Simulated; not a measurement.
# Hg4Se3S: band edges up the ladder

Aim: the gap, band edges and levels at named points of Hg4Se3S.

Method: DFT PBEsol, scalar-relativistic, plane waves, PAW.

That is the level of the relaxation; later steps name their own.

### Step 1. The system as given

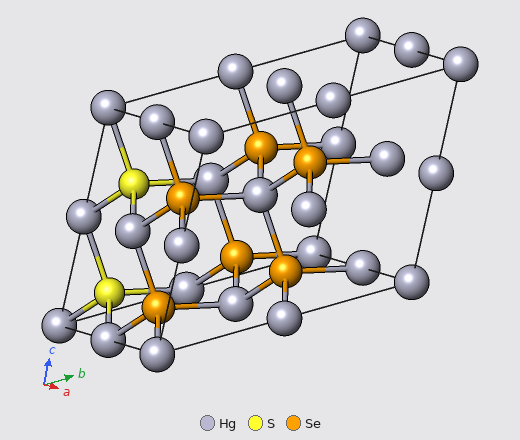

Start, viewed slightly off an axis; mercury light grey, sulfur yellow, selenium orange. Atoms on the faces are drawn again on the opposite ones.

Coordinates:

```
Hg S Se
1.0
     0.00000    6.02142    6.02142
     6.02142    0.00000    6.02142
     6.02142    6.02142    0.00000
Hg S Se
8 2 6
Direct
  0.00000 0.00000 0.00000
  0.00000 0.00000 0.50000
  0.00000 0.50000 0.00000
  0.00000 0.50000 0.50000
  0.50000 0.00000 0.00000
  0.50000 0.00000 0.50000
  0.50000 0.50000 0.00000
  0.50000 0.50000 0.50000
  0.12500 0.12500 0.12500
  0.12500 0.12500 0.62500
  0.12500 0.62500 0.12500
  0.12500 0.62500 0.62500
  0.62500 0.12500 0.12500
  0.62500 0.12500 0.62500
  0.62500 0.62500 0.12500
  0.62500 0.62500 0.62500
```

### Step 2. A first look at the start

Contents of input.yaml:

```yaml
crystal:
  lattice:
    - [0.0, 6.021425, 6.021425]
    - [6.021425, 0.0, 6.021425]
    - [6.021425, 6.021425, 0.0]
  atoms:
    - { symbol: Hg, position: [0.0, 0.0, 0.0] }
    - { symbol: Hg, position: [0.0, 0.0, 0.5] }
    - { symbol: Hg, position: [0.0, 0.5, 0.0] }
    - { symbol: Hg, position: [0.0, 0.5, 0.5] }
    - { symbol: Hg, position: [0.5, 0.0, 0.0] }
    - { symbol: Hg, position: [0.5, 0.0, 0.5] }
    - { symbol: Hg, position: [0.5, 0.5, 0.0] }
    - { symbol: Hg, position: [0.5, 0.5, 0.5] }
    - { symbol: S, position: [0.125, 0.125, 0.125] }
    - { symbol: S, position: [0.125, 0.125, 0.625] }
    - { symbol: Se, position: [0.125, 0.625, 0.125] }
    - { symbol: Se, position: [0.125, 0.625, 0.625] }
    - { symbol: Se, position: [0.625, 0.125, 0.125] }
    - { symbol: Se, position: [0.625, 0.125, 0.625] }
    - { symbol: Se, position: [0.625, 0.625, 0.125] }
    - { symbol: Se, position: [0.625, 0.625, 0.625] }
basis:
  ecutwfc: 420
kpoints:
  mp_grid: { grid: [4, 4, 4] }
hamiltonian:
  xc: pbesol
scf:
  occupations: { method: gaussian, width: 0.1 }
output:
  forces: true
  stress: true
  eigenvalues: true
```

Command:

```sh
$ dft run input.yaml --threads 4 --pin off --max-ram 10240MiB --backend cpu --events-out ev --progress --plain --runs-dir out
```

What it wrote, cut to the lines that bear on the results:

```text
Warning: RAYON_NUM_THREADS=4 ignored (pool sized by the plan → 4); use --threads N
[...]
Pseudopotentials: kind: paw
Pseudopotential: Hg, paw, valence charge 20, recommended cutoff 420 eV (normal), Hg.paw
Pseudopotential: S, paw, valence charge 6, recommended cutoff 420 eV (normal), S.paw
Pseudopotential: Se, paw, valence charge 16, recommended cutoff 420 eV (normal), Se.paw
Functional definition: PBEsol
[...]
Crystal: 16 atoms, lattice volume = 436.644 Å³
Basis set: ecut = 420 eV, 8609 PW (Γ), exchange–correlation on 120×120×120 points (8 copies of the dense FFT grid, shifted against one another)
Bands: 161, of which v1, the nominal top of the filled ones, is band 134 counted from 1 (133 counted from 0)
Symmetry: 8 space group operations
Space group: Amm2 (ITA 38), of the structure as read, at distance tolerance 7.6e-5 Å
k-points: 18 of 64 (time reversal used)
[...]
SCF iter   1: F=—  HF=-143662.115479 eV  |F-HF|=—  |Δ(HF+E_count)|=         —  Δρ=3.73e-3  dr2=9.90e-2  ethr=1.77e-3  ⟨swp⟩=5.1  Hψ=9512  notcnv=0  defer=86
[...]
SCF iter   8: F=-143662.094550 eV  HF=-143662.094550 eV  |F-HF|=5.48e-8  |Δ(HF+E_count)|=   2.70e-7  Δρ=2.12e-6  dr2=1.68e-8  ethr=3.73e-11  ⟨swp⟩=9.3  Hψ=11507  notcnv=0
[...]
SCF converged after 8 iterations
Free energy (F): -143662.094550 eV
[...]
E sigma→0 (E₀):  -143662.093203 eV
Entropy (-TS):   -0.002695 eV (-0.168 meV/atom)
Fermi energy:    8.680492 eV
[...]
--- Forces (eV/Å), atoms counted from 1 ---
  atom   1  Hg     0.00000000     0.00000000     0.51921011
  atom   2  Hg     0.00000000     0.00000000     0.51921011
  atom   3  Hg    -0.26266006     0.26266006    -0.26170890
  atom   4  Hg    -0.26266006     0.26266006    -0.26170890
  atom   5  Hg     0.26266006    -0.26266006    -0.26170890
  atom   6  Hg     0.26266006    -0.26266006    -0.26170890
  atom   7  Hg     0.00000000     0.00000000    -0.00133058
  atom   8  Hg     0.00000000     0.00000000    -0.00133058
[...]
--- Stress (GPa, compression-positive) ---
        1.508630       0.018041      -0.000000
        0.018041       1.508630       0.000000
        0.000000       0.000000       1.491699
  P = ⅓ Tr σ = 1.5030 GPa (15.030 kbar)
--- Band table (eV; the first three rows and the last of 18) ---
[...]
```

Wall time 23 s (4 threads of Arm Neoverse V2, shared host); peak memory 2 GiB.

The probe gives pressure 1.5 GPa, largest force 0.52 eV/Å, gap on this mesh none (metal). The gap decides the next run's mesh: 6×6×6 points.

### Step 3. The relaxation

Edit input.yaml of step 2 so:

```diff
@@ -25,3 +25,3 @@
 kpoints:
-  mp_grid: { grid: [4, 4, 4] }
+  mp_grid: { grid: [6, 6, 6] }
 hamiltonian:
@@ -34 +34,10 @@
   eigenvalues: true
+  write_density: true
+  write_potential: true
+  elf: true
+  volumetric_format: npy
+relax:
+  adjacent_minimum: "off"
+  f_tol: 0.005
+  max_steps: 80
+  cell: { stress_tol: 0.05 }
```

Command:

```sh
$ dft run input.yaml --threads 4 --pin off --max-ram 10240MiB --backend cpu --events-out ev --progress --plain --runs-dir out
```

What it wrote:

```text
Warning: RAYON_NUM_THREADS=4 ignored (pool sized by the plan → 4); use --threads N
Engine: dft, aarch64-unknown-linux-gnu
Pseudopotentials: kind: paw
Pseudopotential: Hg, paw, valence charge 20, recommended cutoff 420 eV (normal), Hg.paw
Pseudopotential: S, paw, valence charge 6, recommended cutoff 420 eV (normal), S.paw
Pseudopotential: Se, paw, valence charge 16, recommended cutoff 420 eV (normal), Se.paw
Functional definition: PBEsol
  exchange = pbesol_x
  correlation = pbesol_c
Crystal: 16 atoms, lattice volume = 436.644 Å³
Basis set: ecut = 420 eV, 8609 PW (Γ), exchange–correlation on 120×120×120 points (8 copies of the dense FFT grid, shifted against one another)
Bands: 161, of which v1, the nominal top of the filled ones, is band 134 counted from 1 (133 counted from 0)
Symmetry: 8 space group operations
Space group: Amm2 (ITA 38), of the structure as read, at distance tolerance 7.6e-5 Å
k-points: 46 of 216 (time reversal used)
Non-local potential: Hg, projectors of the file, l = 0: 3, l = 1: 2, l = 2: 2, l = 3: 1
Non-local potential: S, projectors of the file, l = 0: 2, l = 1: 2, l = 2: 2
Non-local potential: Se, projectors of the file, l = 0: 2, l = 1: 2, l = 2: 3, l = 3: 1
PAW form: soft (Blöchl's): semilocal exchange-correlation on the pseudo side does not see the compensation charge
PAW frozen core: Hg, regenerated for the run's functional, and the local potential with it (the file was generated under x = pbe(κ = 0.804, μ = 0.2195149727645171), c = pbe(β = 0.06672455060314922))
PAW frozen core: S, regenerated for the run's functional, and the local potential with it (the file was generated under x = pbe(κ = 0.804, μ = 0.2195149727645171), c = pbe(β = 0.06672455060314922))
PAW frozen core: Se, regenerated for the run's functional, and the local potential with it (the file was generated under x = pbe(κ = 0.804, μ = 0.2195149727645171), c = pbe(β = 0.06672455060314922))
PAW one-centre angular grid: Hg, 590 points (default); XC on 64 Gauss nodes
PAW one-centre angular grid: S, 110 points (default); XC on 64 Gauss nodes
PAW one-centre angular grid: Se, 590 points (default); XC on 64 Gauss nodes
Initial density: superposition of atomic densities (neutral atoms: chi_scale 0, normalization atom), corrected by the library's trained network
Initial wavefunctions: pseudopotential atomic-orbital guess
Functional: x = pbesol(κ = 0.804, μ = 0.12345679012345678), c = pbesol(β = 0.046)
SCF iter   1: F=—  HF=-143662.126966 eV  |F-HF|=—  |Δ(HF+E_count)|=         —  Δρ=3.77e-3  dr2=1.01e-1  ethr=1.77e-3  ⟨swp⟩=5.2  Hψ=24566  notcnv=0  defer=214
preconditioner: auto → Resta (q_TF=auto, 2.515 Å⁻¹)  ε∞=4.9  [insulator: Δε(μ)=0.339 eV  Ē_g=10.769 eV  σ=0.100 eV  W_gap=0.81  n_scr=112 (ndim 8)  ℏωp=21.3 eV  f_vac=0.179  D(μ)=0.25/eV (n_scr^D=0)  ε∞_Penn≈4.9]
SCF iter   2: F=—  HF=-143662.107258 eV  |F-HF|=—  |Δ(HF+E_count)|=   1.97e-2  Δρ=1.75e-3  dr2=2.17e-2  ethr=3.78e-5  ⟨swp⟩=2.5  Hψ=11665  notcnv=0  defer=323
SCF iter   3: F=—  HF=-143662.103588 eV  |F-HF|=—  |Δ(HF+E_count)|=   3.67e-3  Δρ=5.29e-4  dr2=2.14e-3  ethr=8.08e-6  ⟨swp⟩=2.0  Hψ=9627  notcnv=0  defer=323
SCF iter   4: F=—  HF=-143662.104246 eV  |F-HF|=—  |Δ(HF+E_count)|=   6.58e-4  Δρ=2.30e-4  dr2=3.70e-4  ethr=8.00e-7  ⟨swp⟩=2.0  Hψ=9791  notcnv=0  defer=323
SCF iter   5: F=—  HF=-143662.104583 eV  |F-HF|=—  |Δ(HF+E_count)|=   3.38e-4  Δρ=9.04e-5  dr2=5.97e-5  ethr=1.38e-7  ⟨swp⟩=2.0  Hψ=11146  notcnv=0  defer=323
SCF iter   6: F=—  HF=-143662.105172 eV  |F-HF|=—  |Δ(HF+E_count)|=   5.89e-4  Δρ=2.83e-5  dr2=2.89e-6  ethr=2.23e-8  ⟨swp⟩=2.0  Hψ=11163  notcnv=0  defer=323
SCF iter   7: F=—  HF=-143662.105180 eV  |F-HF|=—  |Δ(HF+E_count)|=   7.46e-6  Δρ=9.58e-6  dr2=4.25e-7  ethr=1.08e-9  ⟨swp⟩=2.0  Hψ=11447  notcnv=0  defer=323
SCF iter   8: F=-143662.105180 eV  HF=-143662.105180 eV  |F-HF|=5.56e-8  |Δ(HF+E_count)|=   2.83e-7  Δρ=2.14e-6  dr2=1.73e-8  ethr=3.73e-11  ⟨swp⟩=14.3  Hψ=54880  notcnv=0
SCF 1 converged in 8 iterations: F = -143662.105180 eV  dr2 = 1.73e-8
relax step   1: F+E_penalty+E_count = -143662.10517994 eV  Δ(F+E_penalty+E_count) = +0.000e0 eV  max|allowed force component| = 5.188e-1 eV/Å  Δτ_max = 0.0000 Å  P = +1.492 GPa  Ω = 436.644 Å³  (8 SCF iters, dr2 threshold 1.00e-7 eV, accepted)
[... 14 lines left out ...]
relax step   2: F+E_penalty+E_count = -143662.23920906 eV  Δ(F+E_penalty+E_count) = -1.340e-1 eV  max|allowed force component| = 8.223e-2 eV/Å  Δτ_max = 0.0933 Å  P = -0.795 GPa  Ω = 453.870 Å³  energy of the carried Pulay correction = -2.771e-3 eV  (7 SCF iters, dr2 threshold 1.60e-6 eV, accepted)
[... 10 lines left out ...]
relax step   3: F+E_penalty+E_count = -143662.25980540 eV  Δ(F+E_penalty+E_count) = -2.060e-2 eV  max|allowed force component| = 3.275e-2 eV/Å  Δτ_max = 0.0068 Å  P = +0.037 GPa  Ω = 446.582 Å³  energy of the carried Pulay correction = -1.612e-3 eV  (5 SCF iters, dr2 threshold 1.60e-6 eV, accepted)
[... 11 lines left out ...]
relax step   4: F+E_penalty+E_count = -143662.26017778 eV  Δ(F+E_penalty+E_count) = -3.724e-4 eV  max|allowed force component| = 2.168e-3 eV/Å  Δτ_max = 0.0060 Å  P = -0.000 GPa  Ω = 446.946 Å³  energy of the carried Pulay correction = -1.670e-3 eV  (6 SCF iters, dr2 threshold 6.70e-8 eV, accepted)
[... 12 lines left out ...]
relax step   5: F+E_penalty+E_count = -143662.26180096 eV  Δ(F+E_penalty+E_count) = -1.623e-3 eV  max|allowed force component| = 2.147e-3 eV/Å  Δτ_max = 0.0000 Å  P = -0.003 GPa  Ω = 446.946 Å³  stress off target by 9.05e-3 GPa  SCF on the basis re-selected at this cell (its energy is not comparable with the rows above)  (8 SCF iters)
basis re-selected at this cell: Δ(F+E_penalty+E_count) = -1.623e-3 eV, ΔP = -0.002 GPa vs the last step (what re-selecting the basis moved, of the pressure what is left beyond the Pulay correction that the steps carried, after the strain that the cell walked since its last selection, with what the two solves' SCF thresholds leave and, on support functions, any second-order correction that the steps lacked; it is no measure of the basis error at this ecutwfc). This SCF's stress stands 9.05e-3 GPa from its target on what of the cell is left free (relax.cell.stress_tol is 5.00e-2 GPa) and its largest allowed force component is 2.15e-3 eV/Å (relax.f_tol is 5.00e-3 eV/Å): within both
SCF converged after 8 iterations
Free energy (F): -143662.261801 eV
Harris-Foulkes:  -143662.261801 eV  (|F-HF|=5.82e-11)
Internal energy: -143662.260510 eV  (E = F + TS)
E sigma→0 (E₀):  -143662.261156 eV
Entropy (-TS):   -0.001291 eV (-0.081 meV/atom)
Fermi energy:    8.341353 eV
--- Per-component energies (eV) ---
  E_band       = -6323.662020
  E_kinetic    = 5744.287724
  E_local      = -42410.642345  (includes V_loc(G=0)·N_el)
  E_nonlocal   = -2882.124338
  E_hartree    = 19159.200761
  E_xc         = -2555.991757
  E_vxc        = -2846.694168  (∫ρ·V_xc dr)
  E_paw        = -90779.813490  (= ΣΔE_a)
  E_vpaw       = -2246.894176  (= ΣTr[D̂ρ^β])
  E_aug_tail   = 0.003596  (compensation charges beyond the density's cutoff)
  E_ewald      = -29945.984473
  E_core_change = 8.803812  (= ΣΔE_core)
  E_smearing   = -0.001291  (= −TS)
  E_closure    = 0.000000  (closes the sum)
  Σ components = -143662.261801   (vs F -143662.261801, Δ=0.00e0)
--- Forces (eV/Å), atoms counted from 1 ---
  atom   1  Hg    -0.00000000    -0.00000000    -0.00214705
  atom   2  Hg    -0.00000000    -0.00000000    -0.00214705
  atom   3  Hg    -0.00076231     0.00076231    -0.00180582
  atom   4  Hg    -0.00076231     0.00076231    -0.00180582
  atom   5  Hg     0.00076231    -0.00076231    -0.00180582
  atom   6  Hg     0.00076231    -0.00076231    -0.00180582
  atom   7  Hg    -0.00000000    -0.00000000     0.00054201
  atom   8  Hg    -0.00000000    -0.00000000     0.00054201
  atom   9  S      0.00000000     0.00000000     0.00119800
  atom  10  S      0.00000000     0.00000000     0.00119800
  atom  11  Se     0.00116950    -0.00116950     0.00121839
  atom  12  Se     0.00116950    -0.00116950     0.00121839
  atom  13  Se    -0.00116950     0.00116950     0.00121839
  atom  14  Se    -0.00116950     0.00116950     0.00121839
  atom  15  Se     0.00000000     0.00000000     0.00158189
  atom  16  Se     0.00000000     0.00000000     0.00158189
  max |Σ_I F_I| component: 9.67e-9 eV/Å
--- Stress (GPa, compression-positive) ---
       -0.004349       0.004706       0.000000
        0.004706      -0.004349      -0.000000
        0.000000      -0.000000      -0.000198
  P = ⅓ Tr σ = -0.0030 GPa (-0.030 kbar)
--- Band table (eV; the first three rows and the last of 46) ---
  k-point 0: bands = ["-106.1639", "-106.1639", "-106.1325", "-106.1325", "-106.1325", "-106.1325", "-106.0950", "-106.0950", "-54.5797", "-54.5797", "-54.5769", "-54.5769", "-54.5729", "-54.5726", "-54.5470", "-54.5470", "-54.5467", "-54.5467", "-54.5445", "-54.5445", "-54.5445", "-54.5445", "-54.5428", "-54.5428", "-54.5425", "-54.5425", "-54.5089", "-54.5089", "-54.5069", "-54.5069", "-54.5047", "-54.5045", "-39.1858", "-39.1858", "-39.1858", "-39.1858", "-39.1842", "-39.1842", "-39.1841", "-39.1841", "-39.1804", "-39.1804", "-39.1803", "-39.1803", "-39.1746", "-39.1746", "-39.1746", "-39.1745", "-39.1719", "-39.1719", "-39.1719", "-39.1719", "-39.1421", "-39.1421", "-39.1382", "-39.1382", "-39.1375", "-39.1375", "-39.1328", "-39.1327", "-39.1293", "-39.1293", "-5.0281", "-4.5680", "-4.5677", "-4.5290", "-4.5281", "-4.4073", "-4.3860", "-4.3646", "1.2074", "1.2088", "1.2186", "1.3126", "1.3497", "1.3628", "1.3968", "1.3980", "1.4103", "1.4245", "1.4289", "1.4297", "1.4342", "1.4407", "1.7312", "1.7384", "1.7415", "1.7444", "1.7499", "1.7571", "1.9771", "1.9772", "2.0233", "2.0287", "2.0287", "2.0308", "2.0317", "2.0318", "2.0321", "2.0351", "2.1019", "2.1055", "2.1074", "2.2796", "2.2826", "2.3178", "2.3202", "2.3242", "2.3484", "2.3695", "2.7840", "2.7874", "2.8870", "2.9004", "3.2956", "3.3004", "3.3038", "5.8867", "5.9845", "5.9902", "6.0029", "6.0117", "6.1174", "7.2078", "7.2237", "7.2629", "7.3094", "7.3230", "7.3261", "7.3427", "7.4218", "7.4304", "8.2501", "8.2651", "8.2891", "9.3580", "9.3790", "9.4332", "9.4653", "11.0528", "11.0605", "11.0702", "11.1694", "11.2736", "11.3699", "13.8345", "13.8359", "13.8376", "14.5002", "14.5098", "14.5273", "14.5290", "14.6210", "14.6211", "14.6306", "14.6448", "14.8055", "14.8839", "15.1593", "15.1883", "16.4748"]
[... 3 lines left out ...]
--- Relaxed structure (4 steps of the walk, 4 accepted, 1 SCFs on fresh bases) ---
  F+E_penalty+E_count = -143662.26180096 eV   max|allowed force component| = 2.147e-3 eV/Å   (the final SCF, on the basis selected at the relaxed cell)
  cell:  # Å, volume = 446.9464 Å³
    - [-0.0029356018933021687, 6.0680212902931085, 6.069198113228395]
    - [6.0680212902931085, -0.0029356018933021687, 6.069198113228395]
    - [6.065085688399806, 6.065085688399806, 7.33733572736965e-33]
  atoms:
    - { symbol: Hg, position: [0.006682292924067493, 0.006682292924067493, -0.006682292924067495] }
    - { symbol: Hg, position: [0.006682292924067493, 0.006682292924067493, 0.4933177070759324] }
    - { symbol: Hg, position: [0.004430043502226866, 0.4891566233589068, 0.003206666569433081] }
    - { symbol: Hg, position: [0.0044300435022267826, 0.48915662335890686, 0.503206666569433] }
    - { symbol: Hg, position: [0.4891566233589068, 0.004430043502226866, 0.003206666569433081] }
    - { symbol: Hg, position: [0.48915662335890686, 0.0044300435022267826, 0.503206666569433] }
    - { symbol: Hg, position: [0.499354807316122, 0.499354807316122, 0.0006451926838777489] }
    - { symbol: Hg, position: [0.499354807316122, 0.499354807316122, 0.5006451926838776] }
    - { symbol: S, position: [0.12429885230247029, 0.12429885230247029, 0.1257011476975296] }
    - { symbol: S, position: [0.12429885230247029, 0.12429885230247029, 0.6257011476975296] }
    - { symbol: Se, position: [0.1232661241691208, 0.6267502363943223, 0.12499181971827822] }
    - { symbol: Se, position: [0.12326612416912097, 0.6267502363943221, 0.6249918197182783] }
    - { symbol: Se, position: [0.6267502363943223, 0.1232661241691208, 0.12499181971827822] }
    - { symbol: Se, position: [0.6267502363943221, 0.12326612416912097, 0.6249918197182783] }
    - { symbol: Se, position: [0.6260610200327628, 0.6260610200327628, 0.1239389799672369] }
    - { symbol: Se, position: [0.6260610200327628, 0.6260610200327628, 0.6239389799672368] }
```

Wall time 8.9 min (4 threads of Arm Neoverse V2, shared host); peak memory 3.1 GiB.

Relaxation path:

```
step  E - E(step 1) (eV/cell)  largest force component (eV/Å)  pressure (GPa)  volume (Å³)
   1                   0.0000                          0.5188            1.49       436.64
   2                  -0.1340                          0.0822           -0.79       453.87
   3                  -0.1546                          0.0328            0.04       446.58
   4                  -0.1550                          0.0022            0.00       446.95
   5                  -0.1566                          0.0021            0.00       446.95
```

Step 1 is the start. Step 5 repeats the geometry before it on a plane-wave basis chosen anew for that cell, so its energy need not be comparable with the rows above.

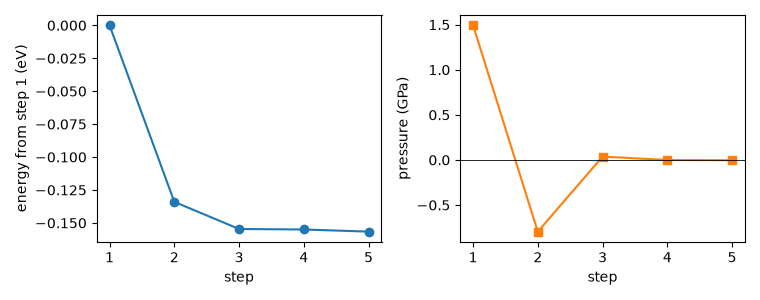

Energy and pressure along the relaxation.

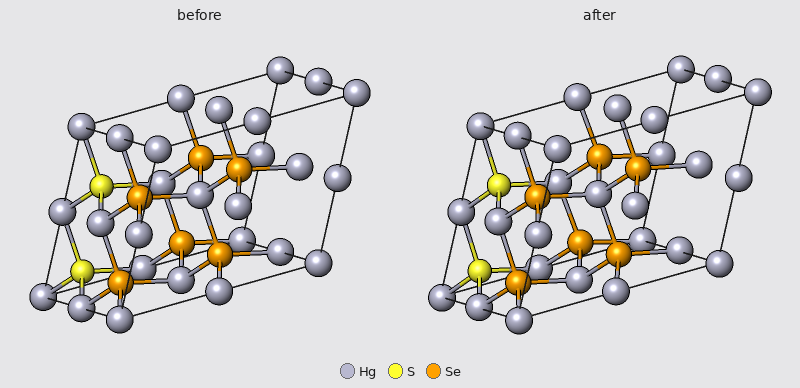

The structure before (left) and after (right) the relaxation, drawn at the same scale.

|  | before | after | change |
| --- | --- | --- | --- |
| a (Å) | 8.516 | 8.582 | +0.8 % |
| b (Å) | 8.516 | 8.582 | +0.8 % |
| c (Å) | 8.516 | 8.577 | +0.7 % |
| α (°) | 60.00 | 60.02 | 0.0 % |
| β (°) | 60.00 | 60.02 | 0.0 % |
| γ (°) | 60.00 | 60.03 | 0.0 % |
| volume (Å³/atom) | 27.29 | 27.93 | +2.4 % |
| shortest distance (Å) | 2.607 | 2.557 | -1.9 % |
| space group (0.01 Å) | Amm2 | Amm2 | same |

Forces and stress were held to the start's 8 operations: a distortion of lower symmetry was not tested.

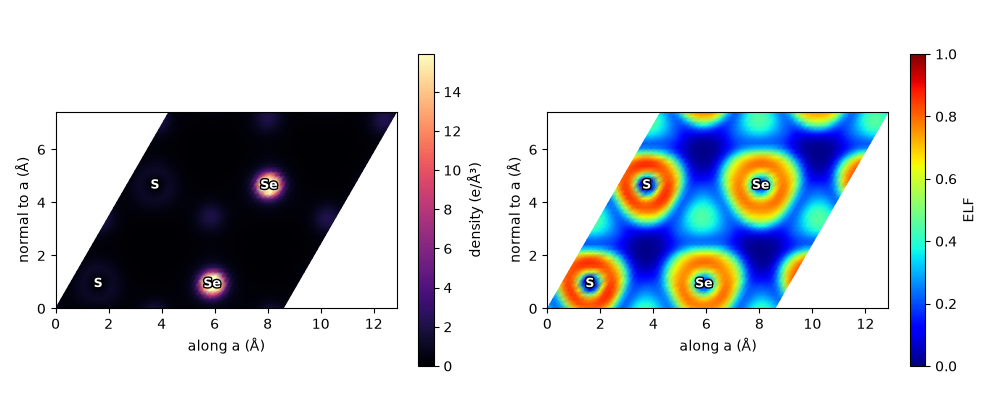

Density (left) and ELF (right) in a lattice plane of the grid's cell (edges 8.58 and 8.58 Å, at 0.123 of the third edge), which holds S and Se. Only atoms in the plane are labelled; the density scale stops at 15.93 e/Å³. Both are smooth fields of the valence electrons: close to the nuclei they are not physical.

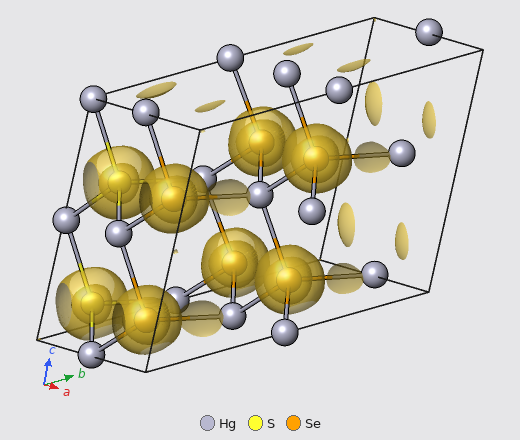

Surface of ELF = 0.75, drawn in one cell.

Maxima of ELF outside the ion cores: 0.88 in the shell around S, 0.8 Å from S; 0.81 in the shell around Se, 0.8 Å from Se.

[end of part 1 of 2]
